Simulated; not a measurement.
Take the following structure.

Space group P6_3/mmc (No. 194). a = 2.466 Å, b = 2.466 Å, c = 8.550 Å, α = 90.00°, β = 90.00°, γ = 120.00°
| atom | site | symmetry | x | y | z |
| --- | --- | --- | --- | --- | --- |
| C | 2b | -6m2 | 0.0000 | 0.0000 | 0.2500 |
| C | 2c | -6m2 | 0.3333 | 0.6667 | 0.2500 |

Summarise the structure in words.

Answer. The element is carbon. It is primitive hexagonal, space group P6_3/mmc (No. 194). Its structure type: graphite type. The cell holds four atoms. About every C there are three C in a trigonal planar arrangement at 1.42 Å. The contacts within bonding distance build C layers parallel to (001).

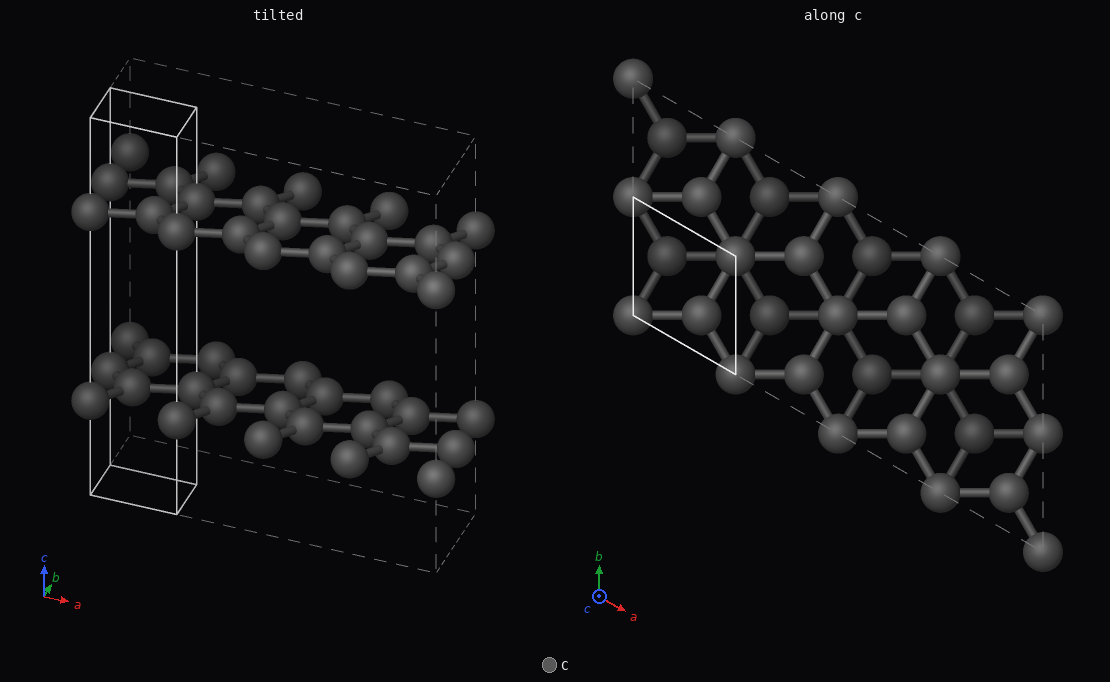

Ball-and-stick representation of a periodic structure, projected slightly off an axis and along the c axis. Shown are 4×2×1 repeats of the conventional unit cell, one of them outlined in solid lines.

The structure was taken from a structure type known for this element. It was relaxed at fixed volume with the program, DFT PBE, spin-orbit coupling, plane waves, PAW.

Timing: the PBE fixed-volume relaxation with spin-orbit coupling behind this (4 atoms in its input) needed 5.4 s (wall time) on 8 threads (processor not recorded). The program was a development build.
